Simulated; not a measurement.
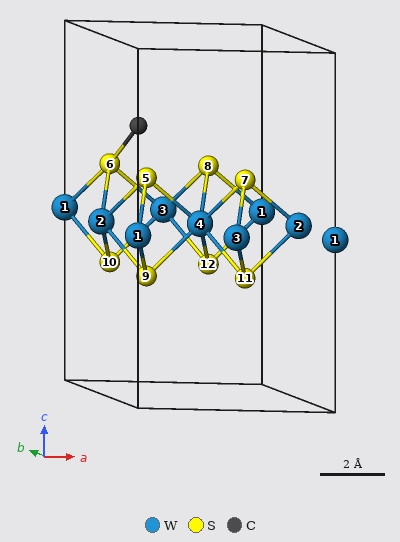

The structure as given in the input (ball-and-stick view of the cell of the calculation, with the vacuum cut short, seen slightly off an axis; atoms are numbered from 1 in the order of the input).

**Run report: W4CS8, single-point calculation**

The run: single-point calculation of W4CS8 (slab, 13 atoms in the cell). Method and program: DFT, PBE, dispersion d3bj, plane waves, PAW, PAW set soft_1, spin-polarised.

Some settings of this run were made unusual or wrong on purpose. Figures and captions count atoms from 1; the log counts them from 0 in places.

**Log**
```
Warning: basis.ecutwfc = 120 eV is below the records' recommended 420 eV, and the density's cutoff is lower with it unless basis.ecutrho_ratio is high enough to keep the records' density cutoff: compare with a run at a higher cutoff
Engine: dft, x86_64-unknown-linux-gnu
Pseudopotentials: kind: paw
Pseudopotential: W, paw, valence charge 14, recommended cutoff 420 eV (normal), [file]
Pseudopotential: S, paw, valence charge 6, recommended cutoff 420 eV (normal), [file]
Pseudopotential: C, paw, valence charge 4, recommended cutoff 420 eV (normal), [file]
Functional definition: PBE
  parameter kappa = 0.804
  parameter beta = 0.06672455060314922
  exchange = pbe_x(kappa = kappa, mu = beta*pi^2/3)
  correlation = pbe_c(beta = beta)
Crystal: 13 atoms, lattice volume = 645.024 Å³
Basis set: ecut = 120 eV, 1953 PW (Γ), exchange–correlation on 48×48×144 points (8 copies of the dense FFT grid, shifted against one another)
Bands: 68, of which v1, the nominal top of the filled ones, is band 54 counted from 1 (53 counted from 0)
Symmetry: 1 space group operations
k-points: 20 of 36 (time reversal used)
Non-local potential: W, projectors of the file, l = 0: 3, l = 1: 2, l = 2: 2, l = 3: 1
Non-local potential: S, projectors of the file, l = 0: 2, l = 1: 2, l = 2: 1
Non-local potential: C, projectors of the file, l = 0: 2, l = 1: 2, l = 2: 1
PAW form: soft (Blöchl's): semilocal exchange-correlation on the pseudo side does not see the compensation charge
PAW one-centre angular grid: W, 590 points (default); XC on 64 Gauss nodes
PAW one-centre angular grid: S, 110 points (default); XC on 64 Gauss nodes
PAW one-centre angular grid: C, 110 points (default); XC on 64 Gauss nodes
Initial density: superposition of atomic densities (neutral atoms: chi_scale 0, normalization atom)
Starting moments: Σ|m| = 2 μB on 1 of 13 sites
Initial wavefunctions: pseudopotential atomic-orbital guess
Functional: x = pbe(κ = 0.804, μ = 0.2195149727645171), c = pbe(β = 0.06672455060314922)
SCF iter   1: F=—  HF=-48871.630013 eV  |F-HF|=—  |Δ(HF+E_count)|=         —  Δρ=5.27e-2 (↑5.27e-2 ↓5.14e-2)  dr2=7.05e1  dr2_m=3.57e-1  M=1.999 μB ∫|m|=2.045 μB  β_m=1.00  ethr=3.10e-3  p=0.001 e·Å  D=3.23e-4 V/Å  ΔV_dip=-0.01 eV  dr2_dipole=3.62e-3  V_vac-E_F(+/−)=3.42/3.42 eV  ⟨swp⟩=9.1  Hψ=14037  notcnv=0  defer=1
Mixer restart at iter 1: flushing history
efield: sawtooth ramp at fractional position 0.8159 (placed from the atoms, in the widest stretch of the axis that holds none; the zero of the levels goes with the place), width 0.0400; the density the first Hamiltonian is built on has a dipole p = 0.001 e·Å; the dipole correction subtracts the counter field D = 3.23e-4 V/Å, which shifts the + side's vacuum level by -0.01 eV against the − side's; the planar-averaged density in the ramp window peaks in size at 1.5e-4 e/Å³
preconditioner: auto → Resta (q_TF=auto, 2.026 Å⁻¹)  ε∞=2.6  [insulator: Δε(μ)=0.163 eV  Ē_g=9.935 eV  σ=0.050 eV  W_gap=0.98  n_scr=84 (ndim 8)  ℏωp=12.7 eV  f_vac=0.615  D(μ)=0.07/eV (n_scr^D=0)  ε∞_Penn≈2.6  vacuum switching on, ρ_ref=7.2e-3 e/Å³]
spin=Collinear: Resta preconditioning applied to the charge; magnetization (m = ρ↑ − ρ↓) channel mixes plain (no charge-response kernel on spin).
SCF iter   2: F=—  HF=-48850.442810 eV  |F-HF|=—  |Δ(HF+E_count)|=    2.12e1  Δρ=3.47e-2 (↑3.47e-2 ↓3.46e-2)  dr2=2.33e1  dr2_m=1.03e-2  M=2.000 μB ∫|m|=2.057 μB  β_m=1.00  ethr=3.10e-3  p=0.009 e·Å  D=2.44e-3 V/Å  ΔV_dip=-0.05 eV  dr2_dipole=5.22e-4  V_vac-E_F(+/−)=4.40/4.45 eV  ⟨swp⟩=3.1  Hψ=6036  notcnv=0  defer=259  κ⁻¹=1.0e0(r=1)
density mixer auto → broyden: gapped, with many states about μ (density of states about μ 0.53 of a free-electron gas's, 84 screened modes)
SCF iter   3: F=—  HF=-48839.700933 eV  |F-HF|=—  |Δ(HF+E_count)|=    1.07e1  Δρ=1.79e-2 (↑1.78e-2 ↓1.79e-2)  dr2=5.63e0  dr2_m=1.96e-3  M=2.000 μB ∫|m|=2.084 μB  β_m=1.00  ethr=3.10e-3  p=0.011 e·Å  D=3.14e-3 V/Å  ΔV_dip=-0.06 eV  dr2_dipole=2.37e-3  V_vac-E_F(+/−)=4.90/4.96 eV  ⟨swp⟩=3.1  Hψ=5746  notcnv=0  defer=258  κ⁻¹=5.8e-2(r=2)
SCF iter   4: F=—  HF=-48836.834982 eV  |F-HF|=—  |Δ(HF+E_count)|=    2.87e0  Δρ=4.31e-3 (↑4.31e-3 ↓4.11e-3)  dr2=5.17e-1  dr2_m=2.73e-3  M=2.000 μB ∫|m|=2.111 μB  β_m=1.00  ethr=3.10e-3  p=-0.035 e·Å  D=-9.78e-3 V/Å  ΔV_dip=0.18 eV  dr2_dipole=7.31e-4  V_vac-E_F(+/−)=4.72/4.54 eV  ⟨swp⟩=2.0  Hψ=5270  notcnv=0  defer=258  κ⁻¹=2.5e-3(r=3)
SCF iter   5: F=—  HF=-48836.808003 eV  |F-HF|=—  |Δ(HF+E_count)|=   2.70e-2  Δρ=2.59e-3 (↑2.59e-3 ↓2.53e-3)  dr2=2.73e-1  dr2_m=7.26e-4  M=2.000 μB ∫|m|=2.111 μB  β_m=1.00  ethr=4.79e-4  p=-0.053 e·Å  D=-1.48e-2 V/Å  ΔV_dip=0.28 eV  dr2_dipole=2.05e-3  V_vac-E_F(+/−)=5.13/4.86 eV  ⟨swp⟩=4.3  Hψ=6998  notcnv=0  defer=263  κ⁻¹=1.7e-3(r=4)
SCF iter   6: F=—  HF=-48836.757478 eV  |F-HF|=—  |Δ(HF+E_count)|=   5.05e-2  Δρ=6.15e-4 (↑6.15e-4 ↓4.90e-4)  dr2=5.95e-3  dr2_m=6.56e-4  M=2.000 μB ∫|m|=2.107 μB  β_m=1.00  ethr=2.53e-4  p=-0.083 e·Å  D=-2.34e-2 V/Å  ΔV_dip=0.44 eV  dr2_dipole=3.18e-4  V_vac-E_F(+/−)=5.14/4.71 eV  ⟨swp⟩=2.1  Hψ=4121  notcnv=0  defer=267  κ⁻¹=2.4e-4(r=5)
SCF iter   7: F=—  HF=-48836.759733 eV  |F-HF|=—  |Δ(HF+E_count)|=   2.25e-3  Δρ=3.51e-4 (↑3.51e-4 ↓3.23e-4)  dr2=2.45e-3  dr2_m=4.83e-5  M=2.000 μB ∫|m|=2.106 μB  β_m=1.00  ethr=5.51e-6  p=-0.078 e·Å  D=-2.19e-2 V/Å  ΔV_dip=0.41 eV  dr2_dipole=1.49e-6  V_vac-E_F(+/−)=5.11/4.71 eV  ⟨swp⟩=2.0  Hψ=4253  notcnv=0  defer=267  κ⁻¹=6.1e-5(r=6)
SCF iter   8: F=—  HF=-48836.760335 eV  |F-HF|=—  |Δ(HF+E_count)|=   6.02e-4  Δρ=2.01e-4 (↑1.71e-4 ↓2.01e-4)  dr2=1.02e-3  dr2_m=1.52e-5  M=2.000 μB ∫|m|=2.106 μB  β_m=1.00  ethr=2.27e-6  p=-0.078 e·Å  D=-2.17e-2 V/Å  ΔV_dip=0.41 eV  dr2_dipole=2.09e-10  V_vac-E_F(+/−)=5.10/4.70 eV  ⟨swp⟩=2.0  Hψ=4204  notcnv=0  defer=267  κ⁻¹=1.2e-5(r=7)
SCF iter   9: F=—  HF=-48836.760485 eV  |F-HF|=—  |Δ(HF+E_count)|=   1.50e-4  Δρ=7.80e-5 (↑7.80e-5 ↓6.81e-5)  dr2=2.47e-4  dr2_m=2.71e-6  M=2.000 μB ∫|m|=2.106 μB  β_m=1.00  ethr=9.44e-7  p=-0.078 e·Å  D=-2.20e-2 V/Å  ΔV_dip=0.41 eV  dr2_dipole=3.15e-9  V_vac-E_F(+/−)=5.09/4.69 eV  ⟨swp⟩=2.0  Hψ=3962  notcnv=0  defer=267  κ⁻¹=8.0e-7(r=8)
SCF iter  10: F=—  HF=-48836.760459 eV  |F-HF|=—  |Δ(HF+E_count)|=   2.65e-5  Δρ=2.10e-5 (↑2.02e-5 ↓2.10e-5)  dr2=8.93e-6  dr2_m=8.73e-8  M=2.000 μB ∫|m|=2.106 μB  β_m=1.00  ethr=2.29e-7  p=-0.078 e·Å  D=-2.19e-2 V/Å  ΔV_dip=0.41 eV  dr2_dipole=5.41e-8  V_vac-E_F(+/−)=5.09/4.69 eV  ⟨swp⟩=2.2  Hψ=4116  notcnv=0  defer=267  κ⁻¹=3.1e-7(r=8)
SCF iter  11: F=—  HF=-48836.760465 eV  |F-HF|=—  |Δ(HF+E_count)|=   6.31e-6  Δρ=9.09e-6 (↑8.61e-6 ↓9.09e-6)  dr2=1.41e-6  dr2_m=3.86e-8  M=2.000 μB ∫|m|=2.106 μB  β_m=1.00  ethr=8.27e-9  p=-0.078 e·Å  D=-2.20e-2 V/Å  ΔV_dip=0.41 eV  dr2_dipole=4.57e-9  V_vac-E_F(+/−)=5.09/4.69 eV  ⟨swp⟩=3.0  Hψ=5105  notcnv=0  defer=267  κ⁻¹=1.0e-7(r=8)
SCF iter  12: F=—  HF=-48836.760466 eV  |F-HF|=—  |Δ(HF+E_count)|=   1.19e-6  Δρ=3.38e-6 (↑3.38e-6 ↓3.27e-6)  dr2=2.42e-7  dr2_m=6.05e-9  M=2.000 μB ∫|m|=2.106 μB  β_m=1.00  ethr=1.30e-9  p=-0.078 e·Å  D=-2.20e-2 V/Å  ΔV_dip=0.41 eV  dr2_dipole=4.05e-9  V_vac-E_F(+/−)=5.09/4.69 eV  ⟨swp⟩=2.3  Hψ=4061  notcnv=0  defer=267  κ⁻¹=9.1e-8(r=8)
SCF iter  13: F=-48836.760466 eV  HF=-48836.760466 eV  |F-HF|=2.85e-8  |Δ(HF+E_count)|=   2.86e-7  Δρ=1.33e-6 (↑1.33e-6 ↓1.33e-6)  dr2=4.07e-8  dr2_m=7.52e-10  M=2.000 μB ∫|m|=2.106 μB  ethr=9.26e-11  p=-0.078 e·Å  D=-2.20e-2 V/Å  ΔV_dip=0.41 eV  dr2_dipole=4.38e-11  V_vac-E_F(+/−)=5.09/4.69 eV  ⟨swp⟩=14.7  Hψ=14544  notcnv=0
WARN: efield: at this solve's end the planar-averaged density reaches 1.23e-4 e/Å³ inside the ramp window [0.7623, 0.9095] (bound 1e-5 e/Å³); the window's nearer edge stands 5.69 Å from this solve's nearest atom along the axis. Its work functions, free energy, forces, stress, dipole, levels and responses can be off, and this figure does not tell by how much. The cell may have no vacuum along `efield.axis`. A short vacuum, a low `basis.ecutwfc` or `basis.ecutrho_ratio` and negative occupations (`scf.occupations.method`) can put density there. See the manual's quickstart, § The vacuum guard
SCF 1 converged in 13 iterations: F = -48836.760466 eV  dr2 = 4.07e-8
  greatest PAW one-centre occupation: 1.181 electrons in one spin orbital (limit 2), on the W atom at site 1 (counted from 0), in its partial waves of l = 1
```

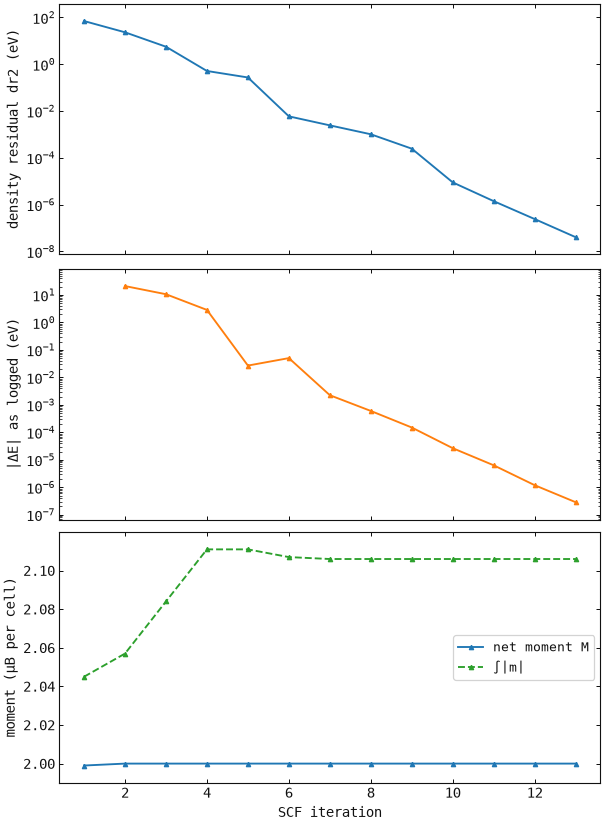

Convergence of the self-consistent field: density residual dr2, size of the energy change and magnetic moment against the SCF iteration. The residual falls at every step. The net moment stays at 2.0 μB per cell.

```
this state was not tested for a lower state beside it, because the mixer in use, unlike msr1, does not test its closes by its own steps (another_mixer; see scf.mixing.algorithm and scf.lower_state_search)
SCF converged after 13 iterations
Magnetization: 2.0000 μB (55.0000 up, 53.0000 down)
Absolute magnetization: 2.1060 μB (∫|ρ↑−ρ↓|, with the PAW one-centre terms)
Spin contamination: 0.0090 ħ² per cell (⟨S²⟩ above its minimum at these occupations)
Per-site moments (μB) at R_I (Å): [(0.1562773707591422, 0.9943961675989614), (0.08067377263407828, 0.9943961675989615), (0.05576011518105363, 0.9943961675989614), (0.016252614758197417, 0.9943961675989614), (0.011962208728127048, 0.9677261717459766), (-0.008811105289582231, 0.8083199848814672), (0.009309994693957024, 0.9943961675989615), (0.018874501195712035, 0.9943961675989614), (0.007716899195177167, 0.9943961681019419), (0.005137271976903086, 0.9943961681019419), (0.006150464158059922, 0.994396168101942), (0.005573434071393719, 0.9943961681019419), (0.6464019234693603, 0.8083199848814672)]
Free energy (F): -48836.760466 eV
Harris-Foulkes:  -48836.760466 eV  (|F-HF|=2.85e-8)
Internal energy: -48836.760466 eV  (E = F + TS)
E sigma→0 (E₀):  -48836.760466 eV
Fermi energy:    1.368242 eV
Dipole field:    D = -0.021958 V/Å  (p = -0.078272 e·Å, saw-weighted, corrected)
Work function:   Φ+ = 5.0900 eV (in doubt: plateau slope 3.0e-2 eV/Å)   Φ− = 4.6879 eV (in doubt: plateau slope 2.4e-2 eV/Å)
Levels:          The Fermi level and band energies are counted from a zero that moves with the ramp; work functions are not
Vacuum region:   at the solve's end the planar-averaged density reaches 1.23e-4 e/Å³ inside the ramp window [0.7623, 0.9095] (bound 1e-5 e/Å³)
--- Per-component energies (eV) ---
  E_band       = -2109.527516
  E_kinetic    = 2495.785174
  E_local      = -58705.719897  (includes V_loc(G=0)·N_el)
  E_nonlocal   = 174.449455
  E_hartree    = 28076.968581
  E_xc         = -1796.651515
  E_vxc        = -1616.056516  (∫ρ·V_xc dr)
  E_paw        = -39170.991410  (= ΣΔE_a)
  E_vpaw       = -610.616477  (= ΣTr[D̂ρ^β])
  E_aug_tail   = 0.063228  (compensation charges beyond the density's cutoff)
  E_efield     = 0.000859  (sawtooth field / dipole correction)
  E_vefield    = -1.372718  (∫n·V_field dr)
  E_ewald      = 20093.289756
  E_disp       = -3.954701  (pairwise vdW)
  E_smearing   = -0.000000  (= −TS)
  E_closure    = 0.000000  (closes the sum)
  Σ components = -48836.760466   (vs F -48836.760466, Δ=0.00e0)
--- Forces (eV/Å), atoms counted from 1 ---
  atom   1  W      0.02853769    -0.10892946    -0.51353290
  atom   2  W     -0.34636919    -0.47763094    -0.48351126
  atom   3  W      0.06530430     0.30503805    -0.26139914
  atom   4  W      0.17302010    -0.12937657    -0.16348875
  atom   5  S     -0.02382619     0.48383734     2.55676880
  atom   6  S      0.20676191     0.04906146     2.02879591
  atom   7  S      0.03222655     0.01476970     2.41480913
  atom   8  S     -0.19406326    -0.08010423     2.38795988
  atom   9  S     -0.00773999    -0.03187120    -2.35590979
  atom  10  S     -0.02969489     0.01100285    -2.26528050
  atom  11  S      0.04514247    -0.02251950    -2.30777098
  atom  12  S      0.00742799     0.02010926    -2.32653738
  atom  13  C      0.04326188    -0.03334346     1.29138243
  max |Σ_I F_I| component: 2.29e-3 eV/Å
--- Band table (eV; the first three rows and the last of 40) ---
  k-point 0 ↑: bands = ["-83.8708", "-83.8507", "-83.8279", "-83.7771", "-42.0107", "-41.9999", "-41.9871", "-41.9831", "-41.9771", "-41.9586", "-41.9541", "-41.9336", "-41.9314", "-41.8930", "-41.6435", "-41.6353", "-15.3896", "-13.8834", "-12.8051", "-12.5470", "-12.4472", "-12.3058", "-12.2788", "-12.2466", "-10.6706", "-7.3477", "-7.3231", "-7.2113", "-6.5993", "-5.9936", "-5.8245", "-5.5199", "-5.2608", "-5.0580", "-4.9667", "-4.3183", "-4.2508", "-4.2148", "-3.5394", "-3.4751", "-3.2276", "-2.7206", "-2.6473", "-2.2937", "-2.2483", "-2.1684", "-1.7657", "-1.7136", "-1.6319", "-1.2909", "-1.1038", "-1.0480", "-0.4492", "0.5735", "1.0897", "1.9036", "2.4361", "2.4803", "2.5164", "2.8512", "3.0165", "3.0447", "3.3408", "3.4634", "3.4996", "3.6822", "3.9960", "4.3717"]
  k-point 1 ↑: bands = ["-83.8653", "-83.8396", "-83.8062", "-83.7595", "-42.1699", "-41.9719", "-41.9639", "-41.9363", "-41.9119", "-41.7998", "-41.7793", "-41.7445", "-41.6701", "-41.6549", "-41.6336", "-41.6265", "-15.3053", "-13.8735", "-12.8611", "-12.6001", "-12.4914", "-12.3216", "-12.2336", "-12.2081", "-10.5868", "-7.1578", "-7.1254", "-6.9934", "-6.5142", "-5.9296", "-5.8015", "-5.5825", "-5.1913", "-4.9918", "-4.8878", "-4.2189", "-4.1374", "-4.0746", "-3.7953", "-3.4073", "-3.1371", "-3.0345", "-2.6269", "-2.4919", "-2.4164", "-2.2524", "-2.2140", "-1.8293", "-1.7740", "-1.4354", "-1.1491", "-1.0750", "-0.4877", "0.6305", "1.1154", "1.8504", "2.3914", "2.4689", "2.5508", "2.7713", "2.8230", "2.9636", "3.0946", "3.3775", "3.5220", "3.7228", "4.1841", "4.4966"]
  k-point 2 ↑: bands = ["-83.8397", "-83.8266", "-83.8001", "-83.7501", "-42.1404", "-42.1327", "-42.1216", "-41.8080", "-41.7528", "-41.7492", "-41.6952", "-41.6421", "-41.5335", "-41.4825", "-41.4633", "-41.3820", "-15.0103", "-13.8841", "-13.1467", "-12.6904", "-12.5393", "-12.4471", "-12.2333", "-12.2053", "-10.4590", "-6.7791", "-6.6861", "-6.5189", "-6.2662", "-5.9929", "-5.8603", "-5.5814", "-5.0317", "-4.9538", "-4.7708", "-4.5375", "-4.2277", "-4.0559", "-3.7837", "-3.6814", "-3.3809", "-3.1940", "-3.0235", "-2.8332", "-2.7748", "-2.4649", "-2.2737", "-2.2163", "-1.7763", "-1.6629", "-1.1537", "-1.1115", "-0.7457", "0.6982", "1.0157", "1.8793", "2.3718", "2.3864", "2.4479", "2.6756", "2.7828", "3.0487", "3.1931", "3.4080", "3.4780", "3.8873", "3.9328", "4.0890"]
  k-point 19 ↓: bands = ["-83.8241", "-83.8023", "-83.7613", "-83.6790", "-41.9776", "-41.9283", "-41.7114", "-41.7000", "-41.6994", "-41.6827", "-41.6058", "-41.5803", "-41.5524", "-41.5045", "-41.5018", "-41.4157", "-14.5269", "-13.9589", "-13.2230", "-12.6970", "-12.4787", "-12.4745", "-12.2045", "-12.1549", "-9.4464", "-6.4886", "-6.4580", "-6.2666", "-6.0066", "-5.9308", "-5.7957", "-5.2213", "-5.1149", "-4.8348", "-4.6835", "-4.4936", "-4.3197", "-4.1634", "-3.8432", "-3.6678", "-3.5640", "-3.3530", "-3.2638", "-2.8584", "-2.5524", "-2.4941", "-2.2544", "-2.0743", "-1.8188", "-1.2905", "-1.2765", "-1.1121", "-1.0776", "1.9350", "1.9918", "2.2600", "2.3843", "2.5120", "2.5449", "2.6862", "3.2210", "3.2856", "3.4314", "3.4644", "3.6897", "3.7561", "4.0432", "4.3745"]
```

This output came from the following input.

**Input file**
```yaml
crystal:
  lattice:
    - [6.3191894861, 1.0e-10, 0.0]
    - [-3.1595947431, 5.4725786263, 0.0]
    - [0.0, 0.0, 18.6518815584]
  atoms:
    - { symbol: W, position: [0.0, 0.0, 0.2989478977] }
    - { symbol: W, position: [0.0, 0.5, 0.2989478977] }
    - { symbol: W, position: [0.5, 0.0, 0.2989478977] }
    - { symbol: W, position: [0.5, 0.5, 0.2989478977] }
    - { symbol: S, position: [0.1666666667, 0.3333333333, 0.3834402195] }
    - { symbol: S, position: [0.1666666667, 0.8333333333, 0.3834402195] }
    - { symbol: S, position: [0.6666666667, 0.3333333333, 0.3834402195] }
    - { symbol: S, position: [0.6666666667, 0.8333333333, 0.3834402195] }
    - { symbol: S, position: [0.1666666667, 0.3333333333, 0.2144555758] }
    - { symbol: S, position: [0.1666666667, 0.8333333333, 0.2144555758] }
    - { symbol: S, position: [0.6666666667, 0.3333333333, 0.2144555758] }
    - { symbol: S, position: [0.6666666667, 0.8333333333, 0.2144555758] }
    - { symbol: C, position: [0.25, 0.6666666667, 0.4573174232], spin: 2.0 }
basis:
  ecutwfc: "120 eV"
kpoints:
  mp_grid: { grid: [6, 6, 1] }
hamiltonian:
  xc: pbe
  pseudopotentials: { kind: paw, paw: { folder: soft_1 } }
  dispersion: d3bj
scf:
  occupations: { method: gaussian, width: 0.05 }
  max_iter: 60
output:
  forces: true
  eigenvalues: true
magnetization:
  spin_polarized: true
efield:
  axis: 3
  dipole_correction: true
  ramp_width: 0.04
```

Launch command:
```bash
dft run input.yaml --threads 4 --pin off --max-ram 12288MiB --backend cpu --events-out ev --progress --plain --runs-dir out
```

**What the run reported**

```tsv
quantity	value
outcome	converged
electrons treated	108
free energy	−48836.7605 eV
Fermi energy	1.368 eV
gap on the k-point mesh	0.39 eV
net moment of the cell	2.00 μB
integrated absolute moment	2.11 μB
largest force (length of the vector)	2.602 eV/Å
hardware	4 threads of Intel Xeon @ 2.50GHz (Skylake/Cascade Lake), 32 GiB of memory available, shared host
wall time	11 s (CPU time 40 s)
peak memory	0.6 GiB
```

**What went wrong**

This input holds a deliberate fault: a cutoff far too low (`basis.ecutwfc`). The plane-wave basis is far from complete, so energies, forces and above all the stress are wrong. The run converged all the same; its numbers are those of the faulty input and shouldn't be used. Warnings of the run: the cutoff is below the recommended one; the state was not tested for a lower one; the density in the vacuum is higher than it should be, so vacuum levels may be off.
